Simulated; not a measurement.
# How the conductance of ZrN/AlN/HfN changes with thickness, part 5 of 7

How fast does the current through ZrN/AlN/HfN fall with each added layer? The lower electrode is ZrN rock salt(111), the upper one HfN rock salt(111); the barrier is AlN wurtzite(0001) (whole bilayers). In the first transport cell, after relaxation, the nearest pair of electrode and barrier is N–Al at 2.63 Å, at a slant, at the lower face and Hf–N at 2.12 Å, along the normal, at the upper one. All share a net of side 3.253 Å, which strains the lower electrode by +0.0 %, the upper one by +1.6 % and the barrier by +3.9 %, against typed lattice constants near PBE's. The first steps treat the bulk electrodes alone.

PBE DFT, plane waves, PAW files (the session's first sound run).

So far, transmission at the Fermi level (a spin, zone mean): step 5 (the open system: T(E)) 1.8e-4. Also channels of the lower lead: step 5 1.38.

## (6) Conductance, atomic planes in the barrier 4, gap between the electrodes 7.01 Å

Level of this step: PBE DFT, plane waves, PAW files; ballistic transmission by layer matching between semi-infinite leads.

System of this step: ZrN/AlN/HfN. The cell holds 34 atoms: 17 N, 7 Zr, 2 Al and 8 Hf. Cell: a = 3.253 Å, b = 3.253 Å, c = 57.397 Å, α = 90.0°, β = 90.0°, γ = 120.0°. Regions: left electrode, 15 atoms (8 N and 7 Zr); barrier, 4 atoms (2 N and 2 Al); right electrode, 15 atoms (8 Hf and 7 N). Vacuum lies along c.

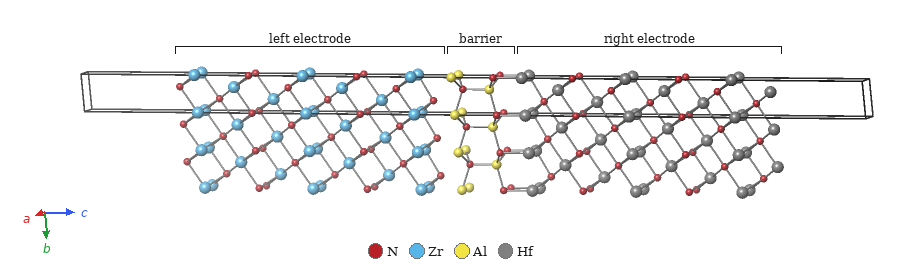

The cell of this step (nitrogen red, zirconium blue, aluminium yellow, hafnium grey). Bonds to atoms that aren't drawn are left out. 1×3×1 cells are drawn. Some periodic images of atoms are drawn too.

The conductance needs T(E) within ten thermal energies of the Fermi level, on steps under 1.5 kT, and a finer mesh (30×30), since the current can rest on few wavevectors.

input.yaml

```yaml
crystal:
  lattice:
    - [3.253, 0.0, 0.0]
    - [-1.6265, 2.8171806385, 0.0]
    - [0.0, 0.0, 57.3968956101]
  atoms:
    - { symbol: "N", position: [0.66666667, 0.33333333, 0.1219578154] }
    - { symbol: Zr, position: [0.0, 0.0, 0.1450429321] }
    - { symbol: "N", position: [0.33333333, 0.66666667, 0.1681280488] }
    - { symbol: Zr, position: [0.66666667, 0.33333333, 0.1912131654] }
    - { symbol: "N", position: [0.0, 0.0, 0.2142982821] }
    - { symbol: Zr, position: [0.33333333, 0.66666667, 0.2373833988] }
    - { symbol: "N", position: [0.66666667, 0.33333333, 0.2604685154] }
    - { symbol: Zr, position: [0.0, 0.0, 0.2835536321] }
    - { symbol: "N", position: [0.33333333, 0.66666667, 0.3066387488] }
    - { symbol: Zr, position: [0.66666667, 0.33333333, 0.3297238654] }
    - { symbol: "N", position: [0.0, 0.0, 0.3528089821] }
    - { symbol: Zr, position: [0.33333333, 0.66666667, 0.3758940988] }
    - { symbol: "N", position: [0.66666667, 0.33333333, 0.3989792154] }
    - { symbol: Zr, position: [0.0, 0.0, 0.4220643321] }
    - { symbol: "N", position: [0.33333333, 0.66666667, 0.442008662] }
    - { symbol: "N", position: [0.66666667, 0.33333333, 0.4841562253] }
    - { symbol: Al, position: [0.0, 0.0, 0.4739626669] }
    - { symbol: "N", position: [0.0, 0.0, 0.5272880229] }
    - { symbol: Al, position: [0.66666667, 0.33333333, 0.518093824] }
    - { symbol: Hf, position: [0.0, 0.0, 0.5641576554] }
    - { symbol: "N", position: [0.33333333, 0.66666667, 0.5836246426] }
    - { symbol: Hf, position: [0.66666667, 0.33333333, 0.6062721458] }
    - { symbol: "N", position: [0.0, 0.0, 0.6289196491] }
    - { symbol: Hf, position: [0.33333333, 0.66666667, 0.6515671523] }
    - { symbol: "N", position: [0.66666667, 0.33333333, 0.6742146555] }
    - { symbol: Hf, position: [0.0, 0.0, 0.6968621588] }
    - { symbol: "N", position: [0.33333333, 0.66666667, 0.719509662] }
    - { symbol: Hf, position: [0.66666667, 0.33333333, 0.7421571652] }
    - { symbol: "N", position: [0.0, 0.0, 0.7648046684] }
    - { symbol: Hf, position: [0.33333333, 0.66666667, 0.7874521717] }
    - { symbol: "N", position: [0.66666667, 0.33333333, 0.8100996749] }
    - { symbol: Hf, position: [0.0, 0.0, 0.8327471781] }
    - { symbol: "N", position: [0.33333333, 0.66666667, 0.8553946814] }
    - { symbol: Hf, position: [0.66666667, 0.33333333, 0.8780421846] }
kpoints:
  mp_grid: { grid: [12, 12, 1] }
scf:
  occupations: { method: fermi_dirac, width: 0.1 }
  max_iter: 150
hamiltonian:
  xc: pbe
output:
  transmission:
    kmesh: [30, 30]
    e_range: [-0.26, 0.27]
    de: 0.0375
    leads: [[6, 8], [26, 28]]
```

The run is started by

```sh
$ dft run input.yaml --threads 4 --pin off --max-ram 12288MiB --backend cpu --events-out ev --progress --plain --runs-dir out
```

Numbers of over 12 decimals in the logs are rounded to 6 here.

The log of the run:

```text
[...]
Crystal: 34 atoms, lattice volume = 526.002 Å³
Basis set: ecut = 420 eV, 10463 PW (Γ)
Bands: 230, of which v1, the nominal top of the filled ones, is band 192 counted from 1 (191 counted from 0)
Symmetry: 6 space group operations
[...]
k-points: 19 of 144 (time reversal used)
[...]
SCF iter   1: F=—  HF=-162712.367600 eV  |F-HF|=—  |Δ(HF+E_count)|=         —  Δρ=2.40e-2  dr2=8.78e2  ethr=1.77e-3  ⟨swp⟩=6.8  Hψ=17939  notcnv=0  defer=72
[...]
SCF iter  12: F=-162709.390949 eV  HF=-162709.390949 eV  |F-HF|=7.05e-8  |Δ(HF+E_count)|=   3.45e-8  Δρ=1.83e-6  dr2=8.37e-8  ethr=2.61e-11  ⟨swp⟩=13.6  Hψ=22072  notcnv=0
SCF 1 converged in 12 iterations: F = -162709.390949 eV  dr2 = 8.37e-8
[...]
transmission: 386 of 3822 steps passed
transmission: 768 of 3822 steps passed
[...]
transmission: 3822 of 3822 steps passed
SCF converged after 12 iterations
Free energy (F): -162709.390949 eV
[...]
Internal energy: -162708.983674 eV  (E = F + TS)
E sigma→0 (E₀):  -162709.187311 eV
Entropy (-TS):   -0.407275 eV (-11.979 meV/atom)
Fermi energy:    13.227675 eV
[...]
--- Band table (eV; the first three rows and the last of 19) ---
  k-point 0: bands = [... 188 lower, 13.0722, 13.0828, 13.0828, 13.1460, 13.1741, 13.1741, 13.2727, 13.4269, ... 34 higher]
  k-point 1: bands = [... 188 lower, 12.9491, 13.0622, 13.1894, 13.2147, 13.2246, 13.3094, 13.3608, 13.4047, ... 34 higher]
  k-point 2: bands = [... 188 lower, 12.8423, 12.9593, 13.0030, 13.4636, 13.4716, 13.5928, 13.6385, 13.6536, ... 34 higher]
  k-point 18: bands = [... 188 lower, 13.7484, 13.8141, 13.8926, 13.9219, 13.9278, 13.9532, 14.1085, 14.2216, ... 34 higher]
--- Transmission ---
  basis      : 85 plane waves across, 42 finite elements along
  points     : 91, standing for a mesh of 30 x 30
  filling    : by the input's occupations and mesh, since the crystals that have channels conduct as metals do. If one of these is a semiconductor, that mesh has misplaced its level
[...]
crystal 0  : Zr1N1, at the sites [6, 8], period 2.6500 Å, over 18.55 Å; its Hamiltonian steps by up to 54.8 meV: too much for a lead, lay more layers or, if its atoms are ordered, name the step of that order
[...]
filled         : 18.6 meV under the level at which it is neutral
    channels       : 1.353333e0 a spin
    conductance    : 1.1503e15 S/m² at 300 K; may be off by some 0.0 % by where its bands' edges are placed, 2.5 % from the k-mesh, 0.7 % from the distance to neutral
    slowest decay  : 0.0561 /Å at (0.3333, 0.3000)
[...]
filled         : 2.7 meV under the level at which it is neutral
    channels       : 1.366667e0 a spin
[...]
slowest decay  : 0.2597 /Å at (0.3333, 0.3333)
  junction   : crystal 0 to crystal 1, 16.12 to 40.14 Å
    transmission   : 1.966577e-2 a spin
    conductance    : 1.6673e13 S/m² at 300 K (1.6483e13 on every other point, 1.6675e13 on every other energy)
    error estimate : 0.0 % from the energy spacing and 0.0 % from band edges of the leads and from resonances (wavevectors taken as independent; lower de), 3.4 % from the k-mesh, 35.0 % from the steps of its leads' Hamiltonians or their offsets (lay more layers), 3.9 % from the distance to neutral
    resistance     : 5.9107e-2 Ω µm² beyond half of each lead's own
```

Wall time 3.9 min (4 threads of Arm Neoverse V2, shared host); peak memory 3.5 GiB; 15 min of CPU time.

This step gave:

* free energy: -162709.3909 eV
* Fermi energy: 13.23 eV
* transmission at the Fermi level (a spin, zone mean): 0.01967
* channels of the lower lead: 1.353
* channels of the upper lead: 1.367
* potential step in the lower lead: 54.8 meV
* ballistic conductance of the lower lead: 1.15e15 S/m²
* potential step in the upper lead: 36.2 meV
* ballistic conductance of the upper lead: 1.15e15 S/m²
* junction conductance: 1.67e13 S/m²
* error estimates by source, in the log's order: 0, 0, 3.4, 35, 3.9 %
* resistance-area product beyond the leads: 0.05911 Ω um²

One spin. Transmission, zone mean against energy, zero at the Fermi level:

```tsv
energy (eV)	transmission, zone mean
-0.260	0.0113
-0.223	0.0134
-0.185	0.0132
-0.147	0.0142
-0.110	0.0154
-0.072	0.0177
-0.035	0.0181
0.003	0.0197
0.040	0.0212
0.077	0.0231
0.115	0.0253
0.152	0.0276
0.190	0.0304
0.228	0.0335
0.265	0.0370
```

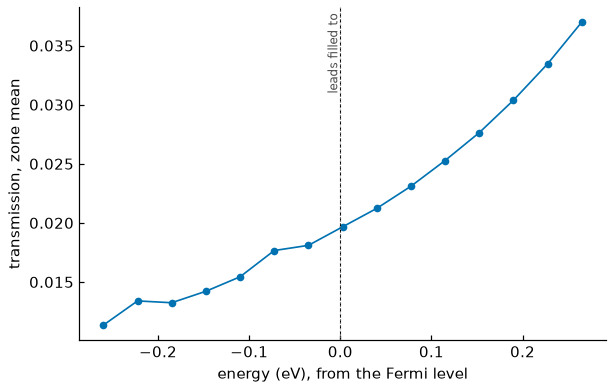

Transmission, zone mean against energy.

One spin. The open channels, zone mean by energy, zero at the Fermi level:

```tsv
energy (eV)	lower lead	upper lead
-0.260	1.24	1.25
-0.223	1.26	1.25
-0.185	1.29	1.25
-0.147	1.28	1.27
-0.110	1.3	1.3
-0.072	1.32	1.33
-0.035	1.35	1.35
0.003	1.35	1.37
0.040	1.38	1.39
0.077	1.42	1.39
0.115	1.44	1.38
0.152	1.44	1.43
0.190	1.47	1.43
0.228	1.48	1.45
0.265	1.49	1.46
```

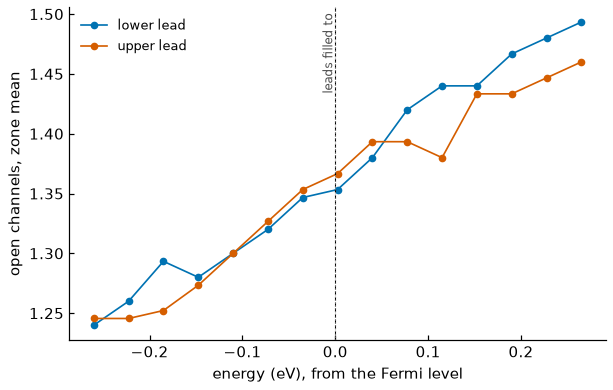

Open channels, zone mean against energy.

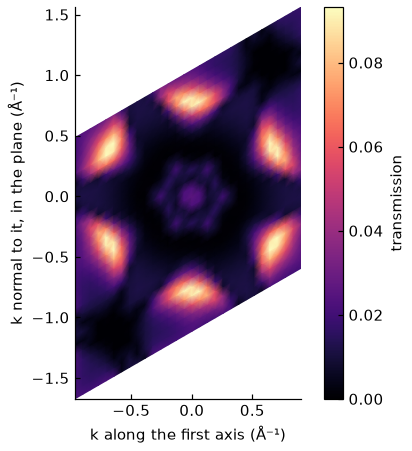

Transmission over k1 and k2. At 0.0025 eV from the Fermi level.

G = 1.7e13 S/m² (1/G = 0.0600 Ω µm²). The largest error estimate is 35 %, from the leads' potential steps. In the worse lead the potential repeats within 55 meV, which the program flags as too much for a lead, so G carries that doubt. By hand, Landauer's formula with T at one energy: G = (e²/h) ΣT / A = 3.874e-5 S × 0.0393 / 9.164 Å² = 1.7e13 S/m², with T summed over both spins. The printed value averages T over the Fermi window and is 1.0 times this.

## (7) Conductance, 38 atoms

System of this step: ZrN/AlN/HfN. The cell holds 38 atoms: 19 N, 7 Zr, 4 Al and 8 Hf. Its edges and angles: a = 3.253 Å, b = 3.253 Å, c = 62.293 Å, α = 90.0°, β = 90.0°, γ = 120.0°. Regions: left electrode, 15 atoms (8 N and 7 Zr); barrier, 8 atoms (4 N and 4 Al); right electrode, 15 atoms (8 Hf and 7 N). Vacuum lies along c.

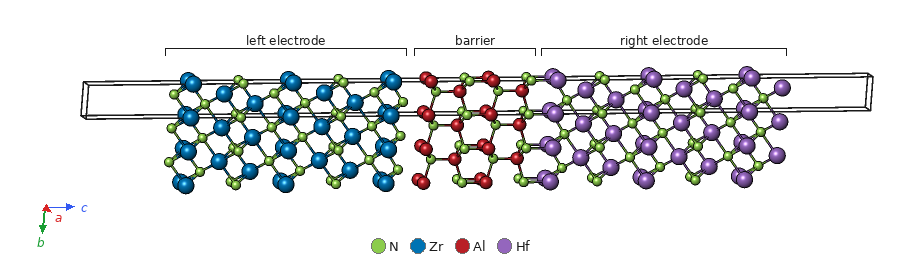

The cell of this step (nitrogen green, zirconium blue, aluminium red, hafnium purple). Bonds to atoms that aren't drawn are left out. 1×3×1 cells are drawn. Some periodic images of atoms are drawn too.

Barrier layers are added or taken out in the middle, and the relaxed faces stay.

input.yaml

```yaml
crystal:
  lattice:
    - [3.253, 0.0, 0.0]
    - [-1.6265, 2.8171806385, 0.0]
    - [0.0, 0.0, 62.2926916273]
  atoms:
    - { symbol: "N", position: [0.66666667, 0.33333333, 0.1123727329] }
    - { symbol: Zr, position: [0.0, 0.0, 0.1336435112] }
    - { symbol: "N", position: [0.33333333, 0.66666667, 0.1549142895] }
    - { symbol: Zr, position: [0.66666667, 0.33333333, 0.1761850678] }
    - { symbol: "N", position: [0.0, 0.0, 0.197455846] }
    - { symbol: Zr, position: [0.33333333, 0.66666667, 0.2187266243] }
    - { symbol: "N", position: [0.66666667, 0.33333333, 0.2399974026] }
    - { symbol: Zr, position: [0.0, 0.0, 0.2612681808] }
    - { symbol: "N", position: [0.33333333, 0.66666667, 0.2825389591] }
    - { symbol: Zr, position: [0.66666667, 0.33333333, 0.3038097374] }
    - { symbol: "N", position: [0.0, 0.0, 0.3250805157] }
    - { symbol: Zr, position: [0.33333333, 0.66666667, 0.3463512939] }
    - { symbol: "N", position: [0.66666667, 0.33333333, 0.3676220722] }
    - { symbol: Zr, position: [0.0, 0.0, 0.3888928505] }
    - { symbol: "N", position: [0.33333333, 0.66666667, 0.4072696871] }
    - { symbol: "N", position: [0.66666667, 0.33333333, 0.4461047291] }
    - { symbol: Al, position: [0.0, 0.0, 0.4367123173] }
    - { symbol: "N", position: [0.0, 0.0, 0.485846651] }
    - { symbol: Al, position: [0.66666667, 0.33333333, 0.4765648594] }
    - { symbol: "N", position: [0.66666667, 0.33333333, 0.5255082676] }
    - { symbol: Al, position: [0.0, 0.0, 0.5162982595] }
    - { symbol: "N", position: [0.0, 0.0, 0.5644400765] }
    - { symbol: Al, position: [0.66666667, 0.33333333, 0.5559684811] }
    - { symbol: Hf, position: [0.0, 0.0, 0.5984119982] }
    - { symbol: "N", position: [0.33333333, 0.66666667, 0.6163490082] }
    - { symbol: Hf, position: [0.66666667, 0.33333333, 0.6372165666] }
    - { symbol: "N", position: [0.0, 0.0, 0.658084125] }
    - { symbol: Hf, position: [0.33333333, 0.66666667, 0.6789516833] }
    - { symbol: "N", position: [0.66666667, 0.33333333, 0.6998192417] }
    - { symbol: Hf, position: [0.0, 0.0, 0.7206868001] }
    - { symbol: "N", position: [0.33333333, 0.66666667, 0.7415543585] }
    - { symbol: Hf, position: [0.66666667, 0.33333333, 0.7624219168] }
    - { symbol: "N", position: [0.0, 0.0, 0.7832894752] }
    - { symbol: Hf, position: [0.33333333, 0.66666667, 0.8041570336] }
    - { symbol: "N", position: [0.66666667, 0.33333333, 0.825024592] }
    - { symbol: Hf, position: [0.0, 0.0, 0.8458921503] }
    - { symbol: "N", position: [0.33333333, 0.66666667, 0.8667597087] }
    - { symbol: Hf, position: [0.66666667, 0.33333333, 0.8876272671] }
kpoints:
  mp_grid: { grid: [12, 12, 1] }
scf:
  occupations: { method: fermi_dirac, width: 0.1 }
  max_iter: 150
hamiltonian:
  xc: pbe
output:
  transmission:
    kmesh: [30, 30]
    e_range: [-0.26, 0.27]
    de: 0.0375
    leads: [[6, 8], [30, 32]]
```

The log of the run:

```text
[...]
Crystal: 38 atoms, lattice volume = 570.868 Å³
Basis set: ecut = 420 eV, 11369 PW (Γ)
Bands: 240, of which v1, the nominal top of the filled ones, is band 200 counted from 1 (199 counted from 0)
Symmetry: 6 space group operations
[...]
k-points: 19 of 144 (time reversal used)
[...]
SCF iter   1: F=—  HF=-164561.099353 eV  |F-HF|=—  |Δ(HF+E_count)|=         —  Δρ=2.41e-2  dr2=1.16e3  ethr=1.77e-3  ⟨swp⟩=7.5  Hψ=19839  notcnv=0  defer=84
[...]
SCF iter  12: F=-164557.723116 eV  HF=-164557.723117 eV  |F-HF|=6.56e-8  |Δ(HF+E_count)|=   8.61e-8  Δρ=2.85e-6  dr2=9.34e-8  ethr=2.51e-11  ⟨swp⟩=15.4  Hψ=27302  notcnv=0
SCF 1 converged in 12 iterations: F = -164557.723116 eV  dr2 = 9.34e-8
[...]
transmission: 431 of 4277 steps passed
transmission: 862 of 4277 steps passed
[...]
transmission: 4277 of 4277 steps passed
SCF converged after 12 iterations
Free energy (F): -164557.723116 eV
[...]
Internal energy: -164557.315201 eV  (E = F + TS)
E sigma→0 (E₀):  -164557.519159 eV
Entropy (-TS):   -0.407915 eV (-10.735 meV/atom)
Fermi energy:    12.830564 eV
[...]
--- Band table (eV; the first three rows and the last of 19) ---
  k-point 0: bands = [... 196 lower, 12.6761, 12.6865, 12.6865, 12.7485, 12.7774, 12.7774, 12.8754, 13.0322, ... 36 higher]
  k-point 1: bands = [... 196 lower, 12.5482, 12.6655, 12.7922, 12.8187, 12.8284, 12.9141, 12.9641, 13.0079, ... 36 higher]
  k-point 2: bands = [... 196 lower, 12.4455, 12.5647, 12.6014, 13.0640, 13.0787, 13.1961, 13.2432, 13.2572, ... 36 higher]
  k-point 18: bands = [... 196 lower, 13.3517, 13.4171, 13.4972, 13.5256, 13.5318, 13.5519, 13.7120, 13.8277, ... 36 higher]
--- Transmission ---
  basis      : 85 plane waves across, 47 finite elements along
  points     : 91, standing for a mesh of 30 x 30
[...]
filled         : 22.1 meV under the level at which it is neutral
    channels       : 1.366667e0 a spin
[...]
slowest decay  : 0.0615 /Å at (0.3333, 0.3000)
[...]
filled         : 3.1 meV under the level at which it is neutral
    channels       : 1.366667e0 a spin
[...]
slowest decay  : 0.2598 /Å at (0.3333, 0.3333)
  junction   : crystal 0 to crystal 1, 16.43 to 45.03 Å
    transmission   : 1.879396e-4 a spin
[...]
resistance     : 6.2607e0 Ω µm² beyond half of each lead's own
```

It took 4.3 min on 4 threads; peak memory 3.9 GiB; 16 min of CPU time.

This step gave:

| Item | Value |
| --- | --- |
| free energy | -164557.7231 eV |
| Fermi energy | 12.83 eV |
| transmission at the Fermi level (a spin, zone mean) | 1.88e-4 |
| channels of the lower lead | 1.367 |
| potential step in the lower lead | 12.7 meV |
| potential step in the upper lead | 36.1 meV |
| junction conductance | 1.60e11 S/m² |
| error estimates by source, in the log's order | 0.1, 1.5, 6.4, 23.6, 1.1 % |
| resistance-area product beyond the leads | 6.261 Ω um² |

One spin. The transmission, zone mean by energy, zero at the Fermi level:

```tsv
energy (eV)	transmission, zone mean
-0.260	1.7e-4
-0.223	2.0e-4
-0.185	1.7e-4
-0.147	1.7e-4
-0.110	1.8e-4
-0.072	2.0e-4
-0.035	1.8e-4
0.003	1.9e-4
0.040	1.9e-4
0.077	2.0e-4
0.115	2.2e-4
0.152	2.2e-4
0.190	2.2e-4
0.228	2.3e-4
0.265	2.3e-4
```

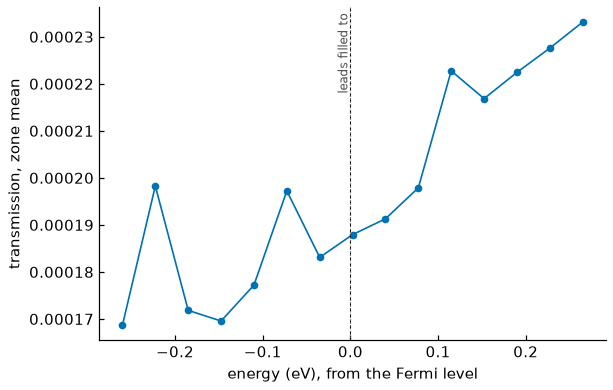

Transmission, zone mean against energy.

One spin. Table of open channels, zone mean by energy, zero at the Fermi level:

```tsv
energy (eV)	lower lead	upper lead
-0.260	1.24	1.25
-0.223	1.26	1.25
-0.185	1.29	1.25
-0.147	1.29	1.27
-0.110	1.3	1.3
-0.072	1.31	1.33
-0.035	1.35	1.35
0.003	1.37	1.37
0.040	1.37	1.39
0.077	1.39	1.39
0.115	1.44	1.38
0.152	1.44	1.43
0.190	1.47	1.43
0.228	1.48	1.45
0.265	1.49	1.46
```

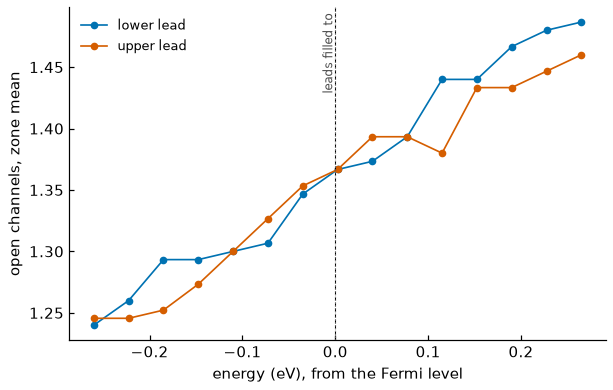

Open channels, zone mean against energy.

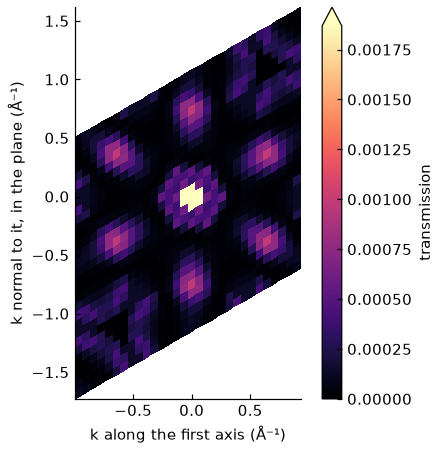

Transmission over k1 and k2. At 0.0025 eV from the Fermi level.

G = 1.6e11 S/m² (1/G = 6.26 Ω µm²), 0.0096 times the step before of this kind. The largest error estimate is 24 %, from the leads' potential steps. In the worse lead the potential repeats within 36 meV, which the program flags as too much for a lead, so G carries that doubt.

(Continued in part 6 of 7.)

[Logs are printed without paths, hosts, clocks, repeated set-up lines and the standing remarks that a program may print on its own settings, such as how far it seeks lower states.]

[Hosts, paths, dates, database ids (printed as entryN), source tags and the programs' standing remarks are cut or masked in the printed files.]
